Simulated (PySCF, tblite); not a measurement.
**C5H7BrF2Ge: geometry, infrared bands and NMR shifts**

Wanted: the infrared bands and NMR shifts of C5H7BrF2Ge (`FC(F)CC#[C][GeH2][CH2]Br`), by calculation.

The runs use tblite 0.8.0 and PySCF 2.14.0, with density-fitted response routines of our own; the level of theory stands in each step. All values are computed, except where a source is named. Atoms are numbered from 0 throughout.

## (1) The starting structure

16 atoms, charge 0, multiplicity 1; geometry from: force field or distance geometry start.

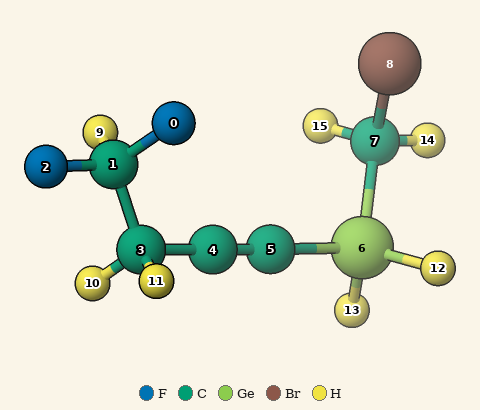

The starting geometry (fluorine blue, carbon teal, germanium green, bromine brown, hydrogen yellow), atoms numbered.

## (2) Optimising the geometry with GFN2-xTB

The job: settings as JSON, then the geometry in Å.

```
{"job": {"kind": "relax", "xc": "GFN2-xTB", "basis": "xTB"}, "charge": 0, "multiplicity": 1}
F     -2.348700     0.990200     1.459200
C     -2.765600     0.755200     0.148700
F     -4.129800     0.834900     0.094200
C     -2.318000    -0.634100    -0.289200
C     -0.855000    -0.748800    -0.264100
C      0.343200    -0.830700    -0.264800
Ge     2.238100    -0.946900    -0.246400
C      3.002000     0.841500    -0.118200
Br     2.416100     1.676300     1.518100
H     -2.325500     1.520900    -0.505800
H     -2.687900    -0.844200    -1.310800
H     -2.744800    -1.408300     0.407300
H      2.685200    -1.785600     0.990700
H      2.728700    -1.630100    -1.550300
H      4.099600     0.777200    -0.126500
H      2.654900     1.441400    -0.977500
```

On the command line:

```sh
$ OMP_NUM_THREADS=1 python probes_run.py task.json out
```

This one command runs all jobs of the session in turn.

Standard output:

```text
step      E/eV     max force
  0    -807.25514    1.445
  1    -807.33667    1.729
  2    -807.34861    2.201
  3    -807.39907    0.309
  4    -807.40617    0.247
  5    -807.41174    0.137
  6    -807.41334    0.116
  7    -807.41539    0.102
  8    -807.41651    0.086
  9    -807.41793    0.092
 10    -807.41900    0.079
 11    -807.41979    0.074
 12    -807.42024    0.065
 13    -807.42054    0.038
 14    -807.42077    0.036
 15    -807.42103    0.046
 16    -807.42132    0.049
 17    -807.42166    0.050
 18    -807.42202    0.048
 19    -807.42242    0.068
 20    -807.42287    0.067
 21    -807.42335    0.060
 22    -807.42378    0.050
 23    -807.42413    0.058
 24    -807.42445    0.065
 25    -807.42474    0.046
 26    -807.42496    0.034
 27    -807.42512    0.029
 28    -807.42527    0.036
 29    -807.42545    0.042
 30    -807.42567    0.049
 31    -807.42589    0.037
 32    -807.42607    0.038
 33    -807.42624    0.033
 34    -807.42644    0.048
 35    -807.42665    0.054
 36    -807.42688    0.040
 37    -807.42709    0.035
 38    -807.42728    0.037
 39    -807.42746    0.044
 40    -807.42764    0.038
 41    -807.42783    0.035
 42    -807.42803    0.035
 43    -807.42820    0.027
 44    -807.42832    0.030
 45    -807.42843    0.029
 46    -807.42856    0.029
 47    -807.42872    0.034
 48    -807.42890    0.037
 49    -807.42907    0.040
 50    -807.42921    0.047
 51    -807.42934    0.042
 52    -807.42952    0.036
 53    -807.42981    0.034
 54    -807.42998    0.043
 55    -807.43018    0.033
 56    -807.43030    0.022
 57    -807.43040    0.022
 58    -807.43051    0.031
 59    -807.43062    0.031
 60    -807.43070    0.020
 61    -807.43076    0.017
 62    -807.43082    0.017
 63    -807.43089    0.025
 64    -807.43096    0.030
 65    -807.43105    0.040
 66    -807.43113    0.029
 67    -807.43124    0.021
 68    -807.43129    0.018
 69    -807.43136    0.014
 70    -807.43139    0.014
 71    -807.43143    0.014
 72    -807.43147    0.015
 73    -807.43152    0.015
 74    -807.43155    0.012
 75    -807.43157    0.012
 76    -807.43159    0.012
 77    -807.43161    0.015
 78    -807.43165    0.016
 79    -807.43169    0.015
 80    -807.43174    0.017
 81    -807.43180    0.019
 82    -807.43188    0.029
 83    -807.43203    0.044
 84    -807.43225    0.049
 85    -807.43252    0.035
 86    -807.43274    0.046
 87    -807.43268    0.101
 88    -807.43314    0.056
 89    -807.43340    0.044
 90    -807.43414    0.048
 91    -807.43460    0.050
 92    -807.43503    0.080
 93    -807.43568    0.069
 94    -807.43639    0.061
 95    -807.43711    0.146
 96    -807.43811    0.116
 97    -807.43937    0.053
 98    -807.44018    0.074
 99    -807.44080    0.090
100    -807.44141    0.071
101    -807.44179    0.059
102    -807.44250    0.064
103    -807.44321    0.047
104    -807.44344    0.176
105    -807.44374    0.074
106    -807.44402    0.080
107    -807.44462    0.074
108    -807.44505    0.039
109    -807.44549    0.044
110    -807.44582    0.046
111    -807.44625    0.041
112    -807.44703    0.048
113    -807.44755    0.048
114    -807.44776    0.073
115    -807.44740    0.073
116    -807.44818    0.043
117    -807.44824    0.046
118    -807.44840    0.026
119    -807.44856    0.022
120    -807.44871    0.033
121    -807.44892    0.036
122    -807.44915    0.036
123    -807.44940    0.032
124    -807.44961    0.029
125    -807.44979    0.036
126    -807.44997    0.040
127    -807.45019    0.045
128    -807.45044    0.038
129    -807.45074    0.045
130    -807.45112    0.058
131    -807.45162    0.063
132    -807.45219    0.054
133    -807.45273    0.046
134    -807.45320    0.036
135    -807.45359    0.037
136    -807.45389    0.036
137    -807.45412    0.042
138    -807.45431    0.037
139    -807.45449    0.028
140    -807.45464    0.024
141    -807.45475    0.023
142    -807.45482    0.023
143    -807.45490    0.024
144    -807.45501    0.021
145    -807.45514    0.029
146    -807.45529    0.030
147    -807.45544    0.033
148    -807.45561    0.039
149    -807.45581    0.035
150    -807.45605    0.037
151    -807.45630    0.034
152    -807.45650    0.037
153    -807.45670    0.036
154    -807.45693    0.031
155    -807.45723    0.034
156    -807.45756    0.044
157    -807.45786    0.051
158    -807.45809    0.043
159    -807.45828    0.029
160    -807.45843    0.027
161    -807.45859    0.022
162    -807.45868    0.019
163    -807.45876    0.015
164    -807.45880    0.013
165    -807.45884    0.011
166    -807.45889    0.015
167    -807.45895    0.019
168    -807.45901    0.027
169    -807.45910    0.021
170    -807.45916    0.015
171    -807.45921    0.014
172    -807.45924    0.015
173    -807.45931    0.023
174    -807.45940    0.030
175    -807.45952    0.029
176    -807.45963    0.020
177    -807.45971    0.015
178    -807.45975    0.012
179    -807.45978    0.012
180    -807.45980    0.014
181    -807.45982    0.023
182    -807.45986    0.012
183    -807.45991    0.019
184    -807.45996    0.020
185    -807.46003    0.024
186    -807.46015    0.026
187    -807.46030    0.024
188    -807.46051    0.032
189    -807.46076    0.040
190    -807.46103    0.042
191    -807.46131    0.037
192    -807.46155    0.038
193    -807.46171    0.028
194    -807.46182    0.030
195    -807.46192    0.026
196    -807.46201    0.023
197    -807.46209    0.036
198    -807.46214    0.025
199    -807.46219    0.015
200    -807.46225    0.017
201    -807.46230    0.017
202    -807.46235    0.014
203    -807.46238    0.013
204    -807.46239    0.012
205    -807.46239    0.020
206    -807.46242    0.010
```

Step by step: (not every step is listed)

```tsv
step	energy from step 0 (eV)	largest force (eV/Å)
0	0.0000	1.4446
1	-0.0815	1.7294
2	-0.0935	2.2009
3	-0.1439	0.3090
4	-0.1510	0.2470
5	-0.1566	0.1374
6	-0.1582	0.1164
7	-0.1603	0.1016
8	-0.1614	0.0859
27	-0.1700	0.0287
46	-0.1734	0.0293
65	-0.1759	0.0399
84	-0.1771	0.0488
103	-0.1881	0.0469
122	-0.1940	0.0357
141	-0.1996	0.0230
160	-0.2033	0.0266
179	-0.2046	0.0117
198	-0.2070	0.0253
201	-0.2072	0.0173
202	-0.2072	0.0137
203	-0.2072	0.0127
204	-0.2073	0.0121
205	-0.2073	0.0205
206	-0.2073	0.0097
```

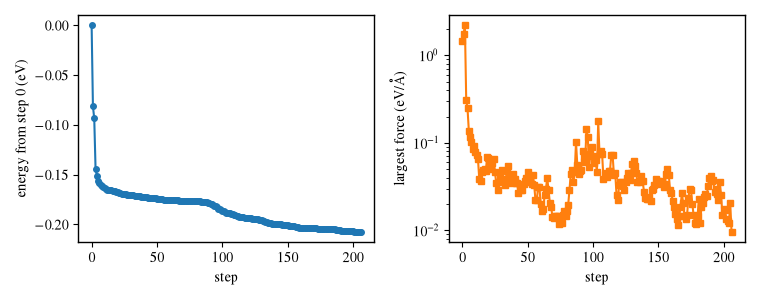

Energy and force, step by step.

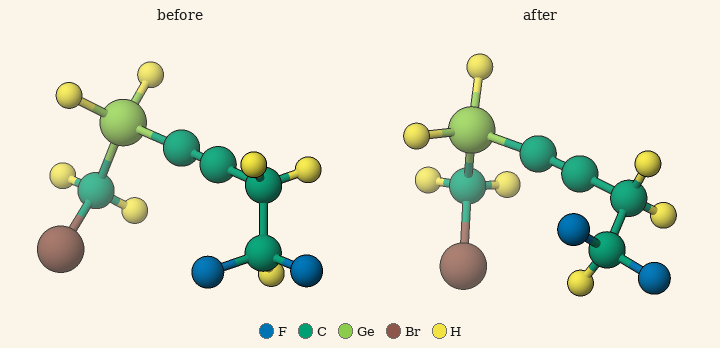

The geometry before (left) and after (right).

Close pairs (by a distance rule), those that changed most:

```tsv
bond	before (Å)	after (Å)	change (Å)
Ge6–H12	1.560	1.496	-0.064
Ge6–H13	1.552	1.502	-0.050
F0–C1	1.395	1.353	-0.042
Ge6–C7	1.949	1.982	+0.033
C3–H11	1.125	1.094	-0.032
C3–C4	1.468	1.448	-0.020
C7–Br8	1.928	1.947	+0.019
C7–H15	1.104	1.088	-0.016
```

The end geometry stands in the next job.

## (3) Infrared spectrum with GFN2-xTB

The job: settings as JSON, then the geometry in Å.

```
{"job": {"kind": "ir", "xc": "GFN2-xTB", "basis": "xTB"}, "charge": 0, "multiplicity": 1}
F     -2.855802    -0.329233     1.705041
C     -2.771719     0.451579     0.603635
F     -4.035693     0.864470     0.337436
C     -2.218821    -0.335688    -0.582532
C     -0.804629    -0.590806    -0.406095
C      0.367765    -0.805840    -0.227177
Ge     2.229434    -0.963433     0.070029
C      3.036249     0.737286    -0.551127
Br     2.148292     2.172552     0.418880
H     -2.168603     1.336758     0.858417
H     -2.384850     0.252958    -1.488710
H     -2.766084    -1.279116    -0.664372
H      2.466192    -1.122370     1.538894
H      2.779686    -2.128208    -0.701409
H      4.099032     0.821435    -0.336063
H      2.871953     0.926598    -1.610061
```

Standard output:

```text
mode    cm-1     km/mol
  1       9.0      0.71
  2      25.1      2.61
  3      42.2      0.81
  4      72.7      1.86
  5      80.2      5.11
  6     114.0      0.57
  7     181.8      1.99
  8     222.8     16.55
  9     292.4      9.92
 10     323.4      1.87
 11     344.1      8.50
 12     421.4     36.25
 13     456.0     20.96
 14     490.2      4.61
 15     540.3     59.86
 16     571.0     17.15
 17     608.1     39.70
 18     621.5     59.12
 19     652.9    141.17
 20     733.4    157.59
 21     803.2    173.93
 22     866.8     11.73
 23    1006.7     27.47
 24    1029.3    173.44
 25    1059.6     13.94
 26    1070.8     28.86
 27    1094.5    112.83
 28    1141.7      8.25
 29    1147.1     29.46
 30    1240.4      2.27
 31    1273.1     24.18
 32    1310.3     42.75
 33    1407.3      9.82
 34    1411.2     11.73
 35    1981.9    289.45
 36    2050.1    377.51
 37    2308.5    116.30
 38    2893.5     28.30
 39    2969.3      4.69
 40    2976.8      5.02
 41    2986.9      6.04
 42    2993.7      5.49
```

Which atoms move in the most intense modes:

```tsv
cm⁻¹	km/mol	atoms
653	141.2	H13 77 %, C7 11 %
733	157.6	H12 34 %, H15 20 %, H14 20 %, C7 19 %
803	173.9	H12 51 %, H13 47 %
1029	173.4	C1 54 %, F2 20 %
1094	112.8	C1 43 %, H11 15 %, H9 12 %, C3 11 %
1982	289.4	H13 81 %, H12 18 %
2050	377.5	H12 80 %, H13 18 %
2308	116.3	C4 54 %, C5 45 %
```

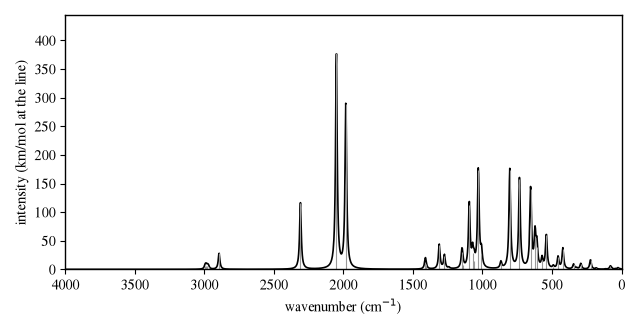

The infrared spectrum from these modes, unscaled. Lines are broadened to a width of 14 cm⁻¹ (Lorentzian).

## (4) Nuclear shieldings: PBE0/pcSseg-1

The job, as its differences from that of step 3:

```diff
@@ -1,2 +1,2 @@
-{"job": {"kind": "ir", "xc": "GFN2-xTB", "basis": "xTB"}, "charge": 0, "multiplicity": 1}
+{"job": {"kind": "nmr", "xc": "PBE0", "basis": "pcSseg-1"}, "charge": 0, "multiplicity": 1}
 F     -2.855802    -0.329233     1.705041
```

Method: GIAO PBE0/pcSseg-1 NMR shielding, non-relativistic, gas phase.

Standard output:

```text
coarse grid: 68552 points
cycle   1  E = -5043.8652996050  dE = -7.896e-01  |g| = 1.305e+00  |ddm| = 4.270e+00
cycle   2  E = -5043.7726820249  dE =  9.262e-02  |g| = 1.376e+00  |ddm| = 1.806e+00
cycle   3  E = -5044.0001347334  dE = -2.275e-01  |g| = 2.695e-01  |ddm| = 1.194e+00
cycle   4  E = -5044.0081040633  dE = -7.969e-03  |g| = 1.535e-01  |ddm| = 2.716e-01
cycle   5  E = -5044.0130710932  dE = -4.967e-03  |g| = 3.780e-02  |ddm| = 1.216e-01
cycle   6  E = -5044.0133568974  dE = -2.858e-04  |g| = 7.621e-03  |ddm| = 2.930e-02
cycle   7  E = -5044.0133652096  dE = -8.312e-06  |g| = 1.311e-03  |ddm| = 6.370e-03
final grid: 142968 points
cycle   8  E = -5044.0133732647  dE =  6.331e-08  |g| = 1.405e-03  |ddm| = 3.148e-03
cycle   9  E = -5044.0133727340  dE =  5.307e-07  |g| = 2.030e-03  |ddm| = 2.223e-03
cycle  10  E = -5044.0133734771  dE = -7.431e-07  |g| = 5.632e-04  |ddm| = 1.590e-03
cycle  11  E = -5044.0133735469  dE = -6.976e-08  |g| = 7.082e-05  |ddm| = 4.010e-04
cycle  12  E = -5044.0133735477  dE = -8.149e-10  |g| = 6.038e-06  |ddm| = 4.753e-05
converged SCF energy = -5044.0133735477

GIAO shielding tensors (ppm)
atom      isotropic    diamagn.    paramagn.     s11        s22        s33       span
  0 F      302.443     473.171    -170.728    210.770    330.296    366.264    155.494
  1 C       64.782     247.550    -182.768     47.932     67.186     79.227     31.295
  2 F      299.573     466.463    -166.890    199.406    331.536    367.776    168.371
  3 C      156.500     250.328     -93.828    139.850    155.277    174.374     34.524
  4 C       76.310     272.526    -196.216    -23.546    -19.249    271.724    295.270
  5 C      100.738     269.406    -168.668     16.315     19.086    266.812    250.497
  6 Ge    1501.845    2754.314   -1252.470   1441.872   1476.586   1587.075    145.203
  7 C      162.029     251.661     -89.633    142.421    154.526    189.139     46.718
  8 Br    2411.200    3124.616    -713.416   2083.696   2124.992   3024.913    941.216
  9 H       25.389      30.034      -4.644     22.387     25.677     28.104      5.717
 10 H       28.934      29.238      -0.304     23.785     28.935     34.081     10.296
 11 H       28.706      27.356       1.350     24.404     27.973     33.741      9.337
 12 H       27.384      28.428      -1.044     21.489     22.000     38.663     17.174
 13 H       27.132      27.882      -0.750     19.832     21.481     40.085     20.253
 14 H       28.856      28.385       0.471     21.417     27.361     37.789     16.372
 15 H       28.742      30.189      -1.447     22.391     26.855     36.982     14.591
```

Wall time 76 s (1 thread of Arm Neoverse V2, shared host); peak memory 1.1 GiB.

Shifts follow as δ = σ(reference) − σ, with reference shieldings (ppm) from runs at the same level and on the same kind of geometry: 1H TMS 31.72, 13C TMS 186.9, 19F CFCl3 170.9, 73Ge GeMe4 1331, 79Br HBr 2622. The references are single molecules in the gas phase, so shifts against H2O, NH3, PH3, H3PO4 or CFCl3 are not on the usual liquid scales and can be off by tens of ppm. Atoms listed in one row are averaged.

```tsv
atoms	environment	σ (ppm)	δ (ppm)
C1	sp3 CH bonded to 2 F	64.8	122.1
C4	alkyne carbon	76.3	110.6
C5	alkyne carbon	100.7	86.2
C3	propargylic sp3 CH2	156.5	30.4
C7	sp3 CH2 bonded to Br and Ge	162.0	24.9
H9	hydrogen on an sp3 CH bonded to 2 F	25.39	6.33
H12, H13	hydrogen on a germanium bonded to 2 C	27.26	4.46
H14, H15	hydrogen on an sp3 CH2 bonded to Br and Ge	28.80	2.92
H10, H11	hydrogen on a propargylic sp3 CH2	28.82	2.90
F0, F2	fluorine of a CF2 group	301.0	-130.1
Ge6	germanium bonded to 2 C, 2 H	1502	-171
Br8	bromine bonded to C	2411	211
```

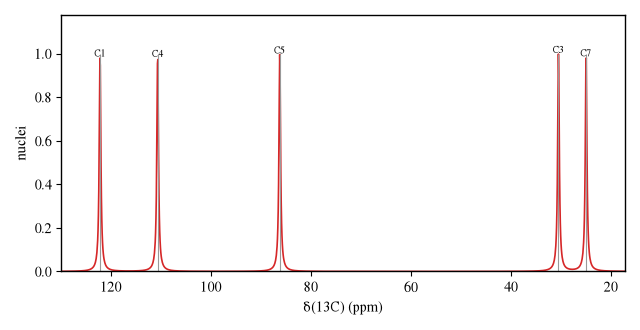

13C lines at the computed shifts, without couplings. Lines are broadened to a width of 0.39 ppm (Lorentzian).

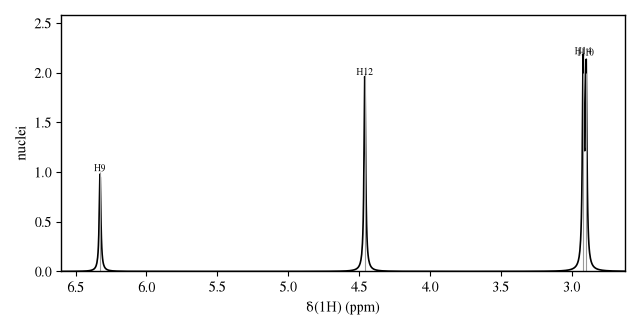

1H lines at the computed shifts, without couplings. Lines are broadened to a width of 0.01 ppm (Lorentzian).

Charges from the same density, by scheme (e):

```tsv
atoms	Mulliken	IAO	Hirshfeld	ESP fit
F0, F2	-0.30	-0.30	-0.11	-0.23
C1	0.51	0.46	0.16	0.42
C3	-0.21	-0.31	-0.07	-0.39
C4	-0.12	-0.01	-0.04	0.12
C5	-0.38	-0.33	-0.18	-0.44
Ge6	0.57	0.69	0.36	0.68
C7	-0.45	-0.55	-0.13	-0.67
Br8	-0.17	-0.05	-0.05	-0.07
```

ESP fit charges:

F0 -0.22; C1 0.42; F2 -0.24; C3 -0.39; C4 0.12; C5 -0.44; Ge6 0.68; C7 -0.67; Br8 -0.07; H9 0.09; H10 0.18; H11 0.20; H12 -0.09; H13 -0.11; H14 0.25; H15 0.27

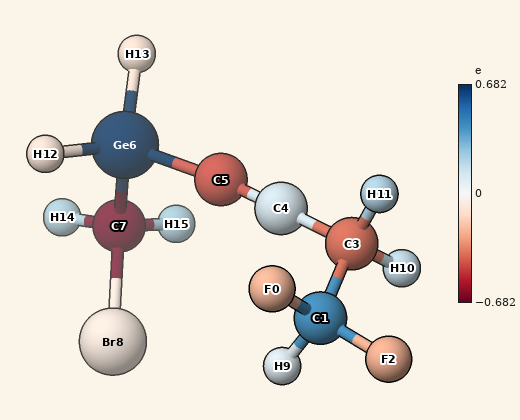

ESP fit charges, as colours on the atoms.

Mayer bond orders: F0–C1 0.97, C1–F2 0.95, C1–C3 1.02, C3–C4 1.03, C4–C5 2.77, C5–Ge6 0.85, Ge6–C7 0.87, C7–Br8 0.98.

## (5) What came out

```
                                                                 quantity                               value
                                strongest single infrared mode (GFN2-xTB)               2050 cm⁻¹, 378 km/mol
                                             zero-point energy (GFN2-xTB)                       62.7 kcal/mol
                                   13C shifts against TMS (PBE0/pcSseg-1)  122.1, 110.6, 86.2, 30.4, 24.9 ppm
   1H shifts against TMS (PBE0/pcSseg-1, means over atoms taken as alike)          6.33, 4.46, 2.92, 2.90 ppm
19F shifts against CFCl3 (PBE0/pcSseg-1, means over atoms taken as alike)                          -130.1 ppm
                                73Ge shifts against GeMe4 (PBE0/pcSseg-1)                            -171 ppm
                                  79Br shifts against HBr (PBE0/pcSseg-1)                             211 ppm
```

What this shows: Over 206 steps the energy fell by 0.207 eV; of the close pairs, Ge6–H12 changed most, 1.560 to 1.496 Å. All 42 modes are real, so the xTB geometry is a minimum. The strongest single mode, at 2050 cm⁻¹, moves mainly H12. GFN2-xTB is a fitted tight-binding method: band positions and strengths are rough. Its intensities can rank the bands wrongly. C7 stands next to heavy halogen, whose spin-orbit shielding this run leaves out, so the computed shift lies too far downfield, most of all for carbon beside Br or I. H9 (hydrogen on an sp3 CH bonded to 2 F) lies farthest downfield among hydrogen, at 6.33 ppm; its carbon carries F, hence the downfield position. At PBE0/pcSseg-1: Shielding is most anisotropic at Br8 (span 941 ppm, paramagnetic term -713 ppm). Spin-orbit coupling is left out, which matters for shieldings and couplings at and beside the heavy atoms.
